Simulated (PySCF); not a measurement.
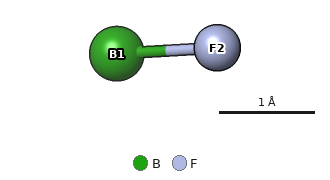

*The structure as given in the input (ball-and-stick view, seen at a tilt; atoms are numbered from 1 in the order of the input).*

Bond lengths as drawn: B–F 1.26 Å.

## NMR shielding calculation, with input and output: BF

- system: BF (Boron monofluoride), SMILES [B]F
- method: GIAO PBE0/pcSseg-1 NMR shielding, non-relativistic, IEF-PCM chloroform (PySCF 2.14.0)

The geometry comes from this level: PBE0-D3(BJ)/def2-SVP. It belongs to a series of runs on one base structure; here: solvent chloroform. Figures and captions count atoms from 1; the log counts them from 0 in places.

**Input**
```
{"job": {"kind": "nmr", "xc": "PBE0", "basis": "pcSseg-1", "solvent": "chloroform", "pop": true}, "charge": 0, "multiplicity": 1}
B      0.641444    -0.019606    -0.000979
F     -0.621511    -0.010779    -0.011568
```

The first line tells a small driver script what to run in PySCF; the rest is the geometry in Å.

Run on 1 CPU thread, shared host.

**Log**
```
coarse grid: 2176 points
cycle   1  E = -124.4787350462  dE =  1.115e-01  |g| = 3.643e-01  |ddm| = 1.084e+00
cycle   2  E = -124.4443637048  dE =  3.437e-02  |g| = 6.085e-01  |ddm| = 3.639e-01
cycle   3  E = -124.4998714874  dE = -5.551e-02  |g| = 1.088e-02  |ddm| = 2.262e-01
cycle   4  E = -124.4998948372  dE = -2.335e-05  |g| = 2.546e-03  |ddm| = 1.050e-02
cycle   5  E = -124.4998958342  dE = -9.970e-07  |g| = 2.010e-04  |ddm| = 1.533e-03
final grid: 22816 points
cycle   6  E = -124.5182335758  dE = -2.720e-05  |g| = 2.046e-03  |ddm| = 1.035e-02
cycle   7  E = -124.5182330266  dE =  5.492e-07  |g| = 3.165e-03  |ddm| = 3.181e-03
cycle   8  E = -124.5182345533  dE = -1.527e-06  |g| = 1.541e-04  |ddm| = 1.249e-03
cycle   9  E = -124.5182345599  dE = -6.609e-09  |g| = 2.203e-05  |ddm| = 2.722e-04
cycle  10  E = -124.5182345601  dE = -1.936e-10  |g| = 7.823e-06  |ddm| = 4.500e-05
```

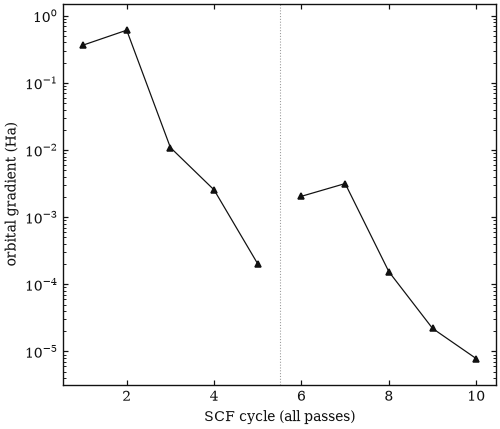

*Convergence of the self-consistent field: orbital gradient against the SCF cycle. The dotted line marks the change from a coarse to the final integration grid.*

The first 5 cycles use a coarse grid, the final grid takes over at cycle 6, and the field converges after 10 cycles in all.

```
converged SCF energy = -124.5182345601

GIAO shielding tensors (ppm)
atom      isotropic    diamagn.    paramagn.     s11        s22        s33       span
  0 B       70.651     199.486    -128.835      0.713      0.713    210.529    209.816
  1 F       75.674     470.050    -394.376   -128.190   -128.188    483.400    611.589
```

**Key numbers**

- outcome: converged
- total energy: −124.518235 hartree
- HOMO: −8.00 eV
- LUMO: −0.91 eV
- dipole moment: 1.14 D
- isotropic shielding, B: 70.7 ppm
- isotropic shielding, F: 75.7 ppm
- wall time: 2.7 s
- peak memory: 0.26 GiB
